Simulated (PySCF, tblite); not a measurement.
**C5H9BrSi2: geometry, infrared bands and NMR shifts**

Aim: predict the infrared bands and NMR shifts of C5H9BrSi2 (`C#C[C@@H]1CC[SiH2][Si@@H]1Br`).

Programs: tblite 0.8.0 and PySCF 2.14.0, with density-fitted response routines of our own. Each step states its level of theory. These are calculated values for one molecule in the gas phase, unless marked as measured. Atoms are numbered from 0 throughout.

## (1) Starting geometry

17 atoms, charge 0, multiplicity 1; geometry from: force field or distance geometry start.

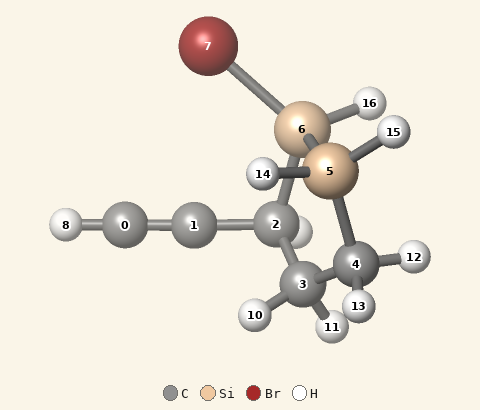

As it starts; carbon grey, silicon light orange, bromine red, hydrogen white, atoms numbered.

## (2) Optimising the geometry with GFN2-xTB

Job settings and geometry (Å):

```
{"job": {"kind": "relax", "xc": "GFN2-xTB", "basis": "xTB"}, "charge": 0, "multiplicity": 1}
C      2.962300    -0.500100    -0.600500
C      1.828300    -0.662900    -0.141500
C      0.499200    -0.858000     0.443700
C     -0.468500    -1.027200    -0.650100
C     -1.650300    -0.175600    -0.646900
Si    -1.186500     1.561500    -0.098600
Si     0.176200     0.664000     1.455600
Br     1.992800     1.916600     1.851200
H      3.929600    -0.358200    -0.996100
H      0.533500    -1.739300     1.089800
H      0.047400    -0.978300    -1.627600
H     -0.841400    -2.096700    -0.588100
H     -2.413400    -0.519300     0.087100
H     -2.140700    -0.114300    -1.641900
H     -0.413200     2.300400    -1.098800
H     -2.290100     2.281200     0.498600
H     -0.572100     0.318200     2.654200
```

Launch:

```bash
$ OMP_NUM_THREADS=1 python probes_run.py task.json out
```

This one command runs all jobs of the session in turn.

The log of the run:

```text
step      E/eV     max force
  0    -619.52937    3.595
  1    -619.56855   10.097
  2    -619.85711    2.770
  3    -619.94232    0.911
  4    -619.97036    0.477
  5    -620.01942    1.196
  6    -620.04840    0.902
  7    -620.06826    0.328
  8    -620.08265    0.350
  9    -620.10019    0.658
 10    -620.11629    0.626
 11    -620.12967    0.290
 12    -620.13725    0.206
 13    -620.14091    0.217
 14    -620.14328    0.191
 15    -620.14518    0.113
 16    -620.14671    0.104
 17    -620.14804    0.115
 18    -620.14916    0.101
 19    -620.15004    0.061
 20    -620.15073    0.054
 21    -620.15137    0.079
 22    -620.15203    0.079
 23    -620.15264    0.072
 24    -620.15323    0.083
 25    -620.15393    0.083
 26    -620.15482    0.102
 27    -620.15579    0.083
 28    -620.15657    0.060
 29    -620.15718    0.063
 30    -620.15792    0.087
 31    -620.15915    0.109
 32    -620.16096    0.117
 33    -620.16296    0.103
 34    -620.16489    0.105
 35    -620.16695    0.129
 36    -620.16967    0.159
 37    -620.17381    0.171
 38    -620.17823    0.139
 39    -620.18097    0.118
 40    -620.18246    0.085
 41    -620.18338    0.159
 42    -620.18511    0.104
 43    -620.18719    0.077
 44    -620.18944    0.073
 45    -620.19066    0.086
 46    -620.19247    0.094
 47    -620.19465    0.103
 48    -620.19737    0.120
 49    -620.19977    0.114
 50    -620.20169    0.094
 51    -620.20351    0.098
 52    -620.20578    0.103
 53    -620.20878    0.145
 54    -620.21218    0.152
 55    -620.21505    0.131
 56    -620.21697    0.141
 57    -620.21845    0.137
 58    -620.22024    0.154
 59    -620.22297    0.214
 60    -620.22712    0.193
 61    -620.23632    0.152
 62    -620.23877    0.149
 63    -620.24258    0.216
 64    -620.24672    0.195
 65    -620.25311    0.152
 66    -620.25949    0.181
 67    -620.26201    0.390
 68    -620.26808    0.172
 69    -620.27132    0.152
 70    -620.27664    0.143
 71    -620.27931    0.155
 72    -620.28451    0.238
 73    -620.28658    0.515
 74    -620.28900    0.111
 75    -620.29092    0.183
 76    -620.29392    0.296
 77    -620.29748    0.239
 78    -620.30001    0.148
 79    -620.30150    0.129
 80    -620.30287    0.166
 81    -620.30480    0.124
 82    -620.30750    0.133
 83    -620.31040    0.111
 84    -620.31359    0.143
 85    -620.31636    0.123
 86    -620.31835    0.222
 87    -620.31952    0.189
 88    -620.32034    0.155
 89    -620.32085    0.076
 90    -620.32130    0.054
 91    -620.32170    0.102
 92    -620.32211    0.098
 93    -620.32250    0.077
 94    -620.32285    0.045
 95    -620.32319    0.037
 96    -620.32349    0.034
 97    -620.32370    0.034
 98    -620.32385    0.028
 99    -620.32397    0.023
100    -620.32410    0.026
101    -620.32423    0.030
102    -620.32433    0.030
103    -620.32440    0.018
104    -620.32444    0.011
105    -620.32447    0.012
106    -620.32449    0.015
107    -620.32451    0.018
108    -620.32454    0.013
109    -620.32458    0.014
110    -620.32462    0.016
111    -620.32466    0.019
112    -620.32471    0.015
113    -620.32475    0.017
114    -620.32479    0.017
115    -620.32481    0.014
116    -620.32484    0.012
117    -620.32487    0.014
118    -620.32489    0.013
119    -620.32491    0.007
```

Along the way: (not every step is listed)

```tsv
step	energy from step 0 (eV)	largest force (eV/Å)
0	0.0000	3.5949
1	-0.0392	10.0972
2	-0.3277	2.7697
3	-0.4130	0.9112
4	-0.4410	0.4766
5	-0.4900	1.1965
6	-0.5190	0.9023
7	-0.5389	0.3283
8	-0.5533	0.3504
18	-0.6198	0.1006
28	-0.6272	0.0602
38	-0.6489	0.1385
48	-0.6680	0.1200
58	-0.6909	0.1545
68	-0.7387	0.1717
78	-0.7706	0.1481
88	-0.7910	0.1554
98	-0.7945	0.0279
108	-0.7952	0.0128
114	-0.7954	0.0166
115	-0.7954	0.0145
116	-0.7955	0.0124
117	-0.7955	0.0145
118	-0.7955	0.0129
119	-0.7955	0.0073
```

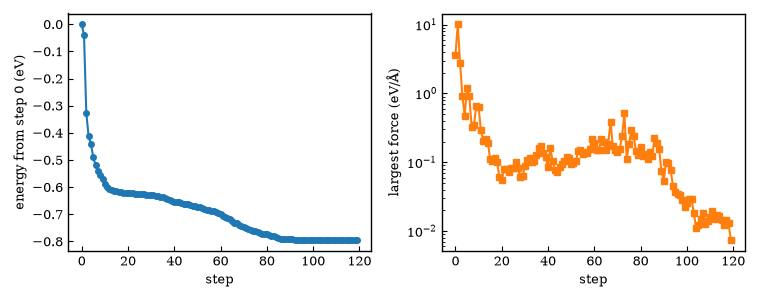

Energy and largest force along the relaxation.

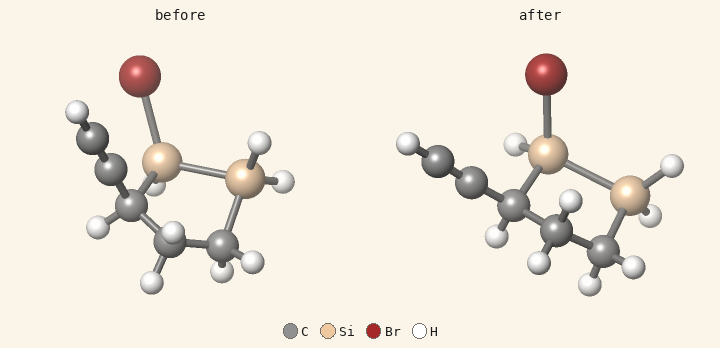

The geometry before (left) and after (right).

Close pairs (by a distance rule), those that changed most:

```tsv
bond	before (Å)	after (Å)	change (Å)
C2–Si6	1.856	1.931	+0.075
C3–C4	1.457	1.531	+0.074
C2–C3	1.470	1.537	+0.067
Si5–Si6	2.253	2.316	+0.062
C3–H11	1.134	1.094	-0.040
C0–C1	1.234	1.197	-0.037
C4–Si5	1.880	1.915	+0.035
C1–C2	1.465	1.441	-0.024
```

The final coordinates are the input of the step that follows.

## (3) Infrared spectrum with GFN2-xTB

Job settings and geometry (Å):

```
{"job": {"kind": "ir", "xc": "GFN2-xTB", "basis": "xTB"}, "charge": 0, "multiplicity": 1}
C      3.055967    -1.339651     0.010959
C      1.895527    -1.099814     0.182501
C      0.516507    -0.734266     0.384387
C     -0.248588    -0.671411    -0.947160
C     -1.686490    -0.185478    -0.745270
Si    -1.677995     1.481719     0.196338
Si     0.315154     0.974913     1.261084
Br     2.025627     2.300866     0.664294
H      4.067188    -1.571103    -0.140279
H      0.048801    -1.496268     1.020983
H      0.276528     0.005190    -1.628945
H     -0.247389    -1.660971    -1.414188
H     -2.239832    -0.933987    -0.171936
H     -2.182685    -0.111186    -1.713185
H     -1.625838     2.609434    -0.737046
H     -2.843856     1.619997     1.070602
H      0.544378     0.824044     2.696951
```

The log of the run:

```text
mode    cm-1     km/mol
  1      40.4      1.40
  2      71.4      1.54
  3      96.5      4.08
  4     132.6      2.33
  5     165.7      2.64
  6     235.1      2.85
  7     274.1     10.40
  8     344.2     23.14
  9     387.9      1.87
 10     402.5      9.46
 11     409.6     25.36
 12     464.6      1.64
 13     479.3     11.93
 14     520.1     46.34
 15     555.4    381.66
 16     600.8     47.00
 17     633.1    157.74
 18     657.6      9.34
 19     662.0     22.41
 20     686.9    190.62
 21     702.9     30.37
 22     773.1    120.76
 23     776.7    179.78
 24     947.0     20.65
 25     974.4      9.26
 26    1040.6      8.02
 27    1069.8      6.57
 28    1099.9     13.52
 29    1157.4      1.24
 30    1204.4     26.11
 31    1263.3      3.45
 32    1285.5      0.79
 33    1334.2      6.88
 34    1482.6      1.09
 35    1510.2      3.41
 36    2241.3    132.72
 37    2246.3    222.16
 38    2258.0    503.57
 39    2283.7     19.39
 40    2889.4     28.20
 41    2940.1     40.07
 42    2954.7     43.11
 43    2963.1     40.54
 44    2990.7     24.93
 45    3403.1      5.96
```

The strongest bands and the atoms that carry them (share of the mass-weighted mode):

```tsv
cm⁻¹	km/mol	atoms
555	381.7	H16 45 %, H14 20 %, Si6 16 %
633	157.7	H15 27 %, H14 25 %, H16 18 %
687	190.6	C4 28 %, H16 24 %, Si5 16 %
773	120.8	H13 28 %, C4 28 %, H12 15 %
777	179.8	H14 45 %, H15 39 %
2241	132.7	H14 75 %, H16 15 %
2246	222.2	H15 82 %, H14 13 %
2258	503.6	H16 78 %
```

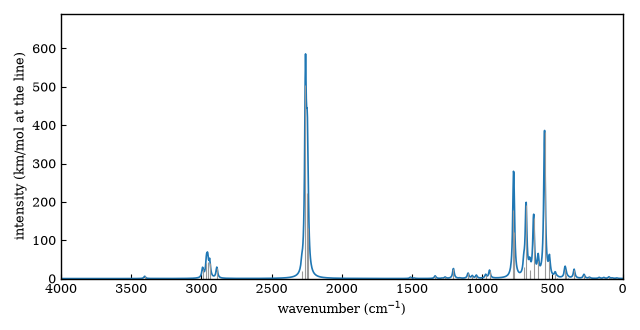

The infrared spectrum from these modes, unscaled. Lines are broadened to a width of 14 cm⁻¹ (Lorentzian).

## (4) Nuclear shieldings: PBE0/pcSseg-1

The job, as its differences from that of step 3:

```diff
@@ -1,2 +1,2 @@
-{"job": {"kind": "ir", "xc": "GFN2-xTB", "basis": "xTB"}, "charge": 0, "multiplicity": 1}
+{"job": {"kind": "nmr", "xc": "PBE0", "basis": "pcSseg-1"}, "charge": 0, "multiplicity": 1}
 C      3.055967    -1.339651     0.010959
```

Level: GIAO PBE0/pcSseg-1 NMR shielding, non-relativistic, gas phase.

The log of the run:

```text
coarse grid: 68304 points
cycle   1  E = -3347.9082002178  dE = -3.104e-01  |g| = 8.001e-01  |ddm| = 4.128e+00
cycle   2  E = -3347.9069393305  dE =  1.261e-03  |g| = 5.415e-01  |ddm| = 1.160e+00
cycle   3  E = -3347.9639972460  dE = -5.706e-02  |g| = 1.654e-01  |ddm| = 7.336e-01
cycle   4  E = -3347.9708324572  dE = -6.835e-03  |g| = 6.136e-02  |ddm| = 2.038e-01
cycle   5  E = -3347.9715064847  dE = -6.740e-04  |g| = 2.550e-02  |ddm| = 6.409e-02
cycle   6  E = -3347.9716645176  dE = -1.580e-04  |g| = 4.352e-03  |ddm| = 2.334e-02
cycle   7  E = -3347.9716692119  dE = -4.694e-06  |g| = 9.631e-04  |ddm| = 5.740e-03
final grid: 141320 points
cycle   8  E = -3347.9716597362  dE =  3.854e-08  |g| = 1.106e-03  |ddm| = 4.285e-03
cycle   9  E = -3347.9716594664  dE =  2.699e-07  |g| = 1.479e-03  |ddm| = 3.207e-03
cycle  10  E = -3347.9716600590  dE = -5.926e-07  |g| = 2.668e-04  |ddm| = 1.855e-03
cycle  11  E = -3347.9716600772  dE = -1.821e-08  |g| = 4.116e-05  |ddm| = 2.543e-04
cycle  12  E = -3347.9716600777  dE = -4.420e-10  |g| = 8.692e-06  |ddm| = 5.197e-05
converged SCF energy = -3347.9716600777

GIAO shielding tensors (ppm)
atom      isotropic    diamagn.    paramagn.     s11        s22        s33       span
  0 C      108.009     258.793    -150.785     38.583     40.637    244.806    206.222
  1 C       99.680     255.462    -155.781      0.204      4.995    293.842    293.637
  2 C      159.618     254.205     -94.587    148.395    156.909    173.550     25.155
  3 C      152.651     248.095     -95.444    128.288    160.106    169.560     41.272
  4 C      173.980     251.087     -77.106    159.844    167.491    194.606     34.762
  5 Si     414.757     879.396    -464.639    387.439    399.382    457.451     70.012
  6 Si     335.843     876.996    -541.153    272.604    358.685    376.239    103.634
  7 Br    2751.025    3124.685    -373.659   2598.066   2766.034   2888.977    290.910
  8 H       30.000      34.574      -4.573     24.146     25.212     40.643     16.498
  9 H       29.822      29.805       0.017     24.819     28.633     36.014     11.195
 10 H       30.050      31.549      -1.499     26.613     29.559     33.977      7.363
 11 H       29.127      30.488      -1.360     22.932     28.544     35.907     12.975
 12 H       31.015      30.178       0.837     25.654     28.638     38.753     13.099
 13 H       30.188      29.023       1.165     24.641     27.410     38.515     13.874
 14 H       27.786      28.100      -0.315     24.151     25.728     33.478      9.327
 15 H       27.706      27.878      -0.172     23.977     24.990     34.150     10.172
 16 H       26.062      27.229      -1.167     21.045     24.245     32.895     11.850
```

Run time: 46 s. Hardware: 1 thread of Arm Neoverse V1, shared host; peak memory 0.94 GiB.

Shifts follow as δ = σ(reference) − σ, with reference shieldings (ppm) from runs at the same level and on the same kind of geometry: 1H TMS 31.72, 13C TMS 186.9, 29Si TMS 349.2, 79Br HBr 2622. The references are single molecules in the gas phase.

```tsv
atoms	environment	σ (ppm)	δ (ppm)	δ scaled to CDCl3
C1	alkyne carbon	99.7	87.2	83.2
C0	terminal alkyne carbon	108.0	78.9	75.1
C3	sp3 CH2 in a ring	152.7	34.3	31.5
C2	propargylic sp3 CH bonded to Si	159.6	27.3	24.7
C4	sp3 CH2 bonded to Si	174.0	12.9	10.7
H16	hydrogen on a silicon bonded to C, Br, Si, in a 5-membered ring	26.06	5.66	–
H15	hydrogen on a silicon bonded to C, Si, in a 5-membered ring	27.71	4.01	–
H14	hydrogen on a silicon bonded to C, Si, in a 5-membered ring	27.79	3.93	–
H11	hydrogen on an sp3 CH2 in a ring	29.13	2.59	2.55
H9	hydrogen on a propargylic sp3 CH bonded to Si	29.82	1.89	1.89
H8	hydrogen on a terminal alkyne carbon	30.00	1.72	1.72
H10	hydrogen on an sp3 CH2 in a ring	30.05	1.67	1.68
H13	hydrogen on an sp3 CH2 bonded to Si	30.19	1.53	1.55
H12	hydrogen on an sp3 CH2 bonded to Si	31.02	0.70	0.77
Si6	silicon bonded to C, Br, Si, H, in a 5-membered ring	335.8	13.3	–
Si5	silicon bonded to C, Si, 2 H, in a 5-membered ring	414.8	-65.6	–
Br7	bromine bonded to Si	2751	-129	–
```

The scaled column applies a straight-line fit of computed shieldings to shifts measured in CDCl3, with any fitted terms for Cl, Br or S neighbours (root-mean-square error 0.16 ppm for H, 1.9 ppm for C).

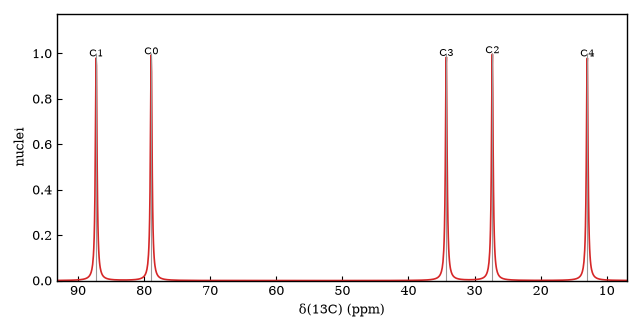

13C lines at the computed shifts, without couplings. Lines are broadened to a width of 0.30 ppm (Lorentzian).

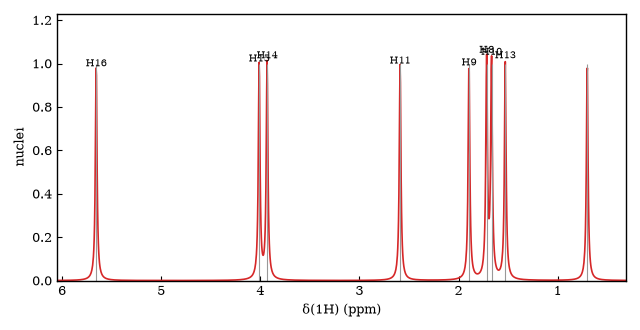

1H lines at the computed shifts, without couplings. Lines are broadened to a width of 0.02 ppm (Lorentzian).

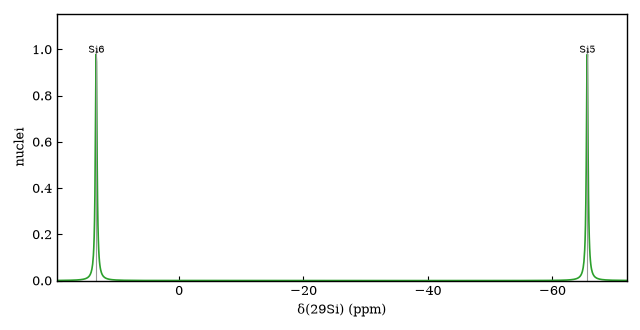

29Si lines at the computed shifts, without couplings. Lines are broadened to a width of 0.32 ppm (Lorentzian).

Charges from the same density, by scheme (e):

```tsv
atoms	Mulliken	IAO	Hirshfeld	ESP fit
C0	-0.41	-0.26	-0.13	-0.27
C1	0.33	-0.03	-0.05	-0.38
C2	-0.54	-0.38	-0.10	0.51
C3	-0.19	-0.24	-0.06	-0.22
C4	-0.49	-0.53	-0.15	-0.34
Si5	0.35	0.45	0.25	0.33
Si6	0.61	0.56	0.26	-0.06
Br7	-0.36	-0.26	-0.12	-0.12
```

IAO charges:

C0 -0.26; C1 -0.03; C2 -0.38; C3 -0.24; C4 -0.53; Si5 0.45; Si6 0.56; Br7 -0.26; H8 0.20; H9 0.17; H10 0.14; H11 0.15; H12 0.14; H13 0.16; H14 -0.09; H15 -0.10; H16 -0.09

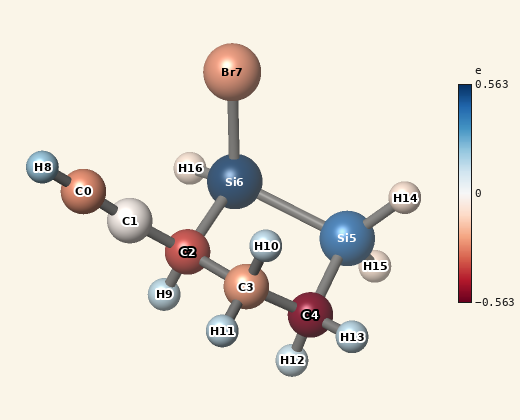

IAO charges, as colours on the atoms.

Mayer bond orders: C0–C1 2.48, C1–C2 1.09, C2–C3 1.00, C3–C4 1.04, C4–Si5 0.91, Si5–Si6 0.90, Si6–Br7 0.93, Si6–C2 0.80.

Ring of atoms C2, C3, C4, Si5, Si6: NICS(0) -4.1, NICS(1) -3.7, NICS(1)zz -0.4 ppm (means of both faces).

## (5) Summary of results

| quantity | value |
| --- | --- |
| strongest single infrared mode (GFN2-xTB) | 2258 cm⁻¹, 504 km/mol |
| zero-point energy (GFN2-xTB) | 73.8 kcal/mol |
| 13C shifts against TMS (PBE0/pcSseg-1) | 87.2, 78.9, 34.3, 27.3, 12.9 ppm |
| 1H shifts against TMS (PBE0/pcSseg-1) | 5.66, 4.01, 3.93, 2.59, 1.89, 1.72, 1.67, 1.53, 0.70 ppm |
| 29Si shifts against TMS (PBE0/pcSseg-1) | 13.3, -65.6 ppm |
| 79Br shifts against HBr (PBE0/pcSseg-1) | -129 ppm |

Over 119 steps the energy fell by 0.796 eV; of the close pairs, C2–Si6 changed most, 1.856 to 1.931 Å. All 45 modes are real, so the xTB geometry is a minimum. The strongest single mode, at 2258 cm⁻¹, moves mainly H16. Unscaled tight-binding wavenumbers are off by several per cent, some by more. Its intensities can rank the bands wrongly. Spin-orbit coupling is left out, which matters for shieldings and couplings at and beside the heavy atoms.
